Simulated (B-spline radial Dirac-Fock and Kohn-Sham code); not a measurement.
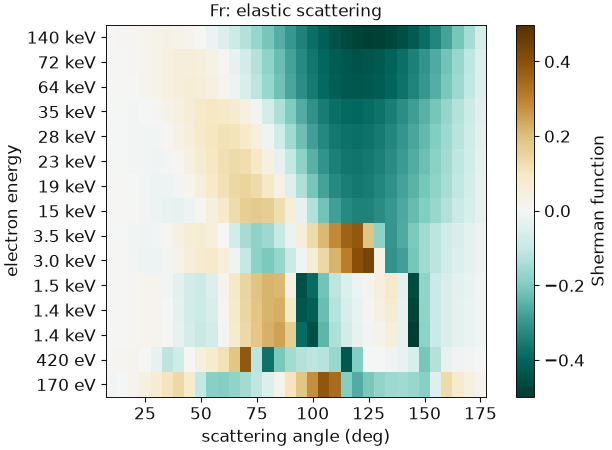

Figure. A map of the Sherman function for elastic electron scattering over angle and energy (one row an energy, not to scale). System: atomic Fr. The calculation used Dirac partial waves in the static Dirac–Fock field with Furness–McCarthy exchange, no polarisation or absorption (a radial B-spline solver).

The largest polarisation on this grid is S = −0.50 at 1.40 keV and 145°. At the highest energy, 145 keV, the extreme is −0.49 near 125°. The model is rough under about 200 eV.
